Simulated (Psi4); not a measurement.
Molecule: GeH₂S, SMILES [SH][GeH], singlet.

```xyz
4

S     -0.4336    -1.2235     0.2856
Ge    -0.8466     0.7475    -0.7500
H      0.8059    -0.9814     0.7925
H      0.5841     1.3735    -0.3114
```

Unscaled harmonic wavenumbers and double-harmonic intensities, PBE/6-31G(d), Psi4, at a geometry relaxed at this level, isolated molecule. Lorentzian lines of 12 cm⁻¹ full width. Close modes add up in the curve.

### Predict the infrared spectrum.

The most intense lines lie at 1821.3 cm⁻¹ (337.8 km/mol), 373.2 cm⁻¹ (37.4 km/mol) and 721.8 cm⁻¹ (22.5 km/mol). It has no imaginary mode, so it is a minimum.

```
  cm⁻¹  km/mol
 373.2    37.4
 505.8    21.7
 594.2     9.6
 721.8    22.5
1821.3   337.8
2614.8     4.8
```

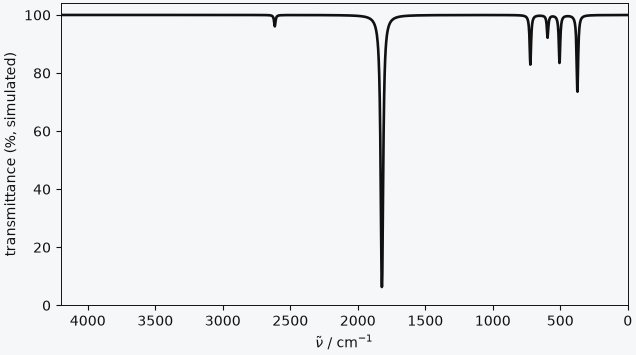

Note: closed-shell singlet; other spin states weren't compared here; double-zeta basis.

Timing: the Psi4 run behind this (4 atoms in its input) took 89 s of wall time on one thread of Intel Xeon Platinum 8488C (Sapphire Rapids). Launch command: `psi4 -i job.dat -o job.out -n 1`. The host was shared with other jobs, which can slow a run.
